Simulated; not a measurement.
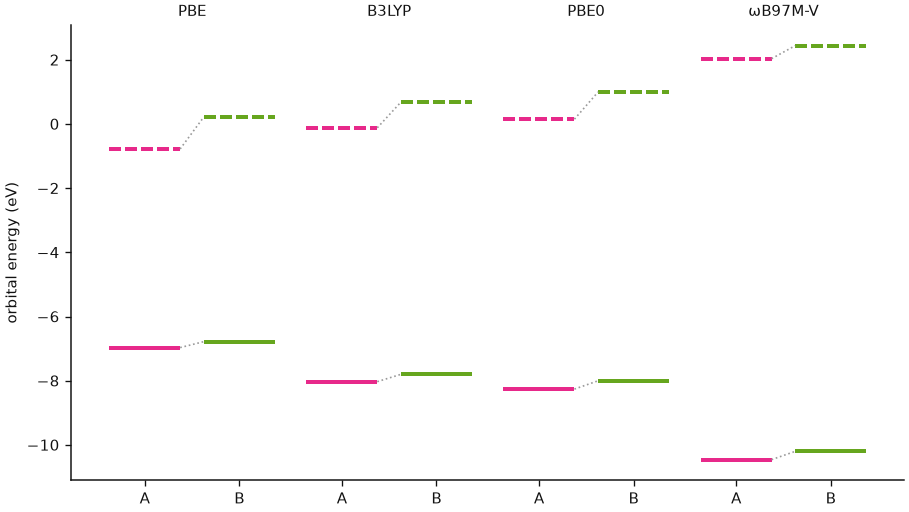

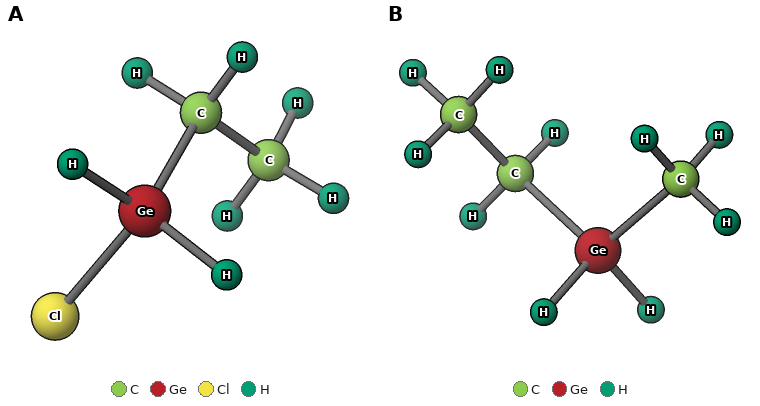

One change: A, C₂H₇ClGe (SMILES C[CH2][GeH2][Cl]), becomes B, C₃H₁₀Ge (SMILES C[CH2][GeH2][CH3]). Cl on Ge is replaced by CH₃. HOMO (solid) and LUMO (dashed) computed in def2-TZVPP at PBE0-D4/def2-TZVP geometries, both minima by their frequencies, gas phase. Empty levels above zero depend strongly on the basis.

> What does the change do to HOMO and LUMO?

PBE: the HOMO rises by 0.18 eV, the LUMO rises by 1.00 eV, and the separation goes from 6.19 to 7.00 eV. B3LYP: the HOMO rises by 0.23 eV, the LUMO rises by 0.80 eV, and the separation goes from 7.91 to 8.48 eV. PBE0: the HOMO rises by 0.26 eV, the LUMO rises by 0.85 eV, and the separation goes from 8.41 to 9.00 eV. ωB97M-V: the HOMO rises by 0.26 eV, the LUMO rises by 0.41 eV, and the separation goes from 12.49 to 12.64 eV.

> Do the functionals agree on the effect?

They agree on the direction for both levels; the HOMO shift lies between 0.18 and 0.26 eV and the LUMO shift between 0.41 and 1.00 eV, while the separations themselves differ by up to 6.3 eV between functionals.

Caveats: one conformer of each flexible molecule.
